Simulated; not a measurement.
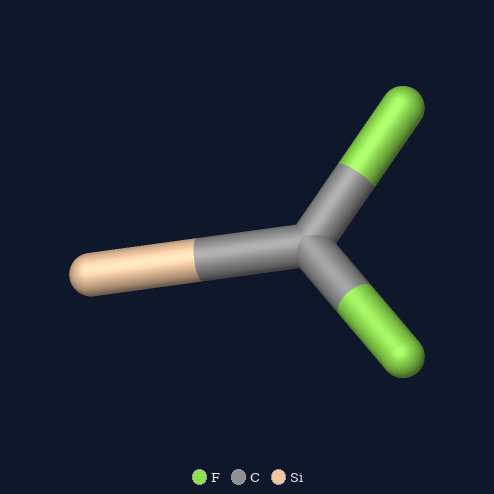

Stick drawing of a structure. Every bond is drawn as one stick, whatever its order.

Computed geometry: PBE0-D4/def2-TZVP optimisation. No frequency run is at hand to confirm it as a minimum.

Question: What is the molecular formula?

Answer: CF2Si, 4 atoms: 1 carbon, 2 fluorine and 1 silicon.

Question: Count the bonded pairs by element.

Answer: 2 C–F, 1 C–Si. Sticks follow a distance rule.

Question: Which point group does it belong to?

Answer: C2v.

The parts below concern this one geometry. Atoms keep their numbers from picture to picture.

**Geometry**

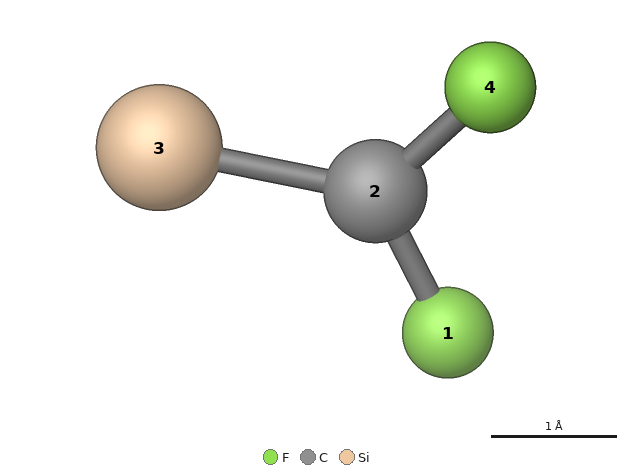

Numbered structure. No frequency run is at hand to confirm it as a minimum.

Which atoms are bonded, and how long are the bonds?

```
  bond  length (Å)
 F1–C2       1.326
C2–Si3       1.768
 C2–F4       1.326
```

**Electronic properties**

No frequency run is at hand to confirm it as a minimum. Method: RKS PBE0-D4/def2-TZVPP.

Computed properties:

- HOMO energy (Kohn–Sham orbital): −6.21 eV
- LUMO energy (Kohn–Sham orbital): −3.45 eV
- HOMO–LUMO gap: 2.75 eV

**Dipole moment**

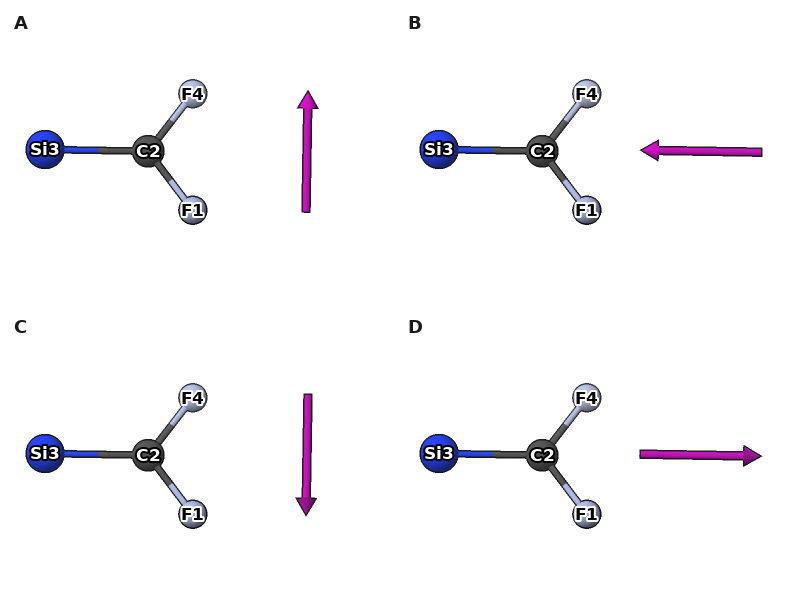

The same molecule four times, each with an arrow. No frequency run is at hand to confirm it as a minimum. Properties computed with RKS PBE0-D4/def2-TZVP.

Question: Which arrow points along the dipole moment, from the negative to the positive end?

Answer: B. The dipole moment is 1.19 D; it points from the side of F1, F4 to the side of Si3 (the outermost atoms at the two ends).

**Charges**

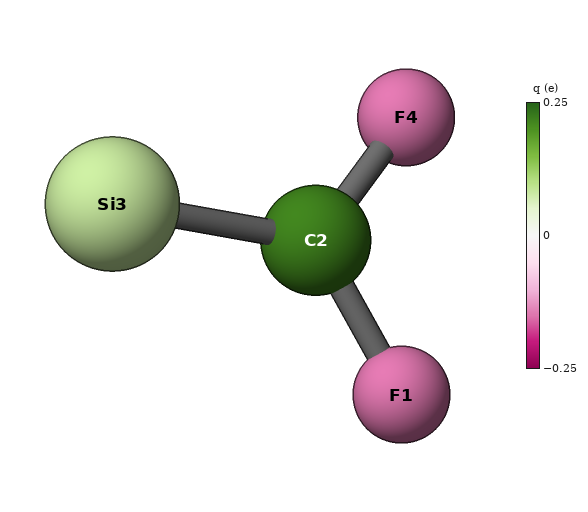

Atoms are coloured by their Mulliken charges. No frequency run is at hand to confirm it as a minimum. Method: RKS PBE0-D4/def2-TZVP.

List the Mulliken charges.

| atom | value (e) |
| --- | --- |
| F1 | −0.15 |
| C2 | 0.22 |
| Si3 | 0.08 |
| F4 | −0.15 |

Mulliken values depend strongly on the basis set and can even reverse the polarity of a bond.

Wall-clock times with 4 atoms in the input: PBE0-D4/def2-TZVPP, 1.7 s; PBE0-D4/def2-TZVP, 12 s. They ran on 2 threads of Arm Neoverse V1. Launch command: `dft run in.yaml --threads 2 --pin off --events-out ev --progress --plain --max-ram 4352MiB`. Each time covers all that its run computed. The hosts were shared, so the times are rough. The program was a development build.
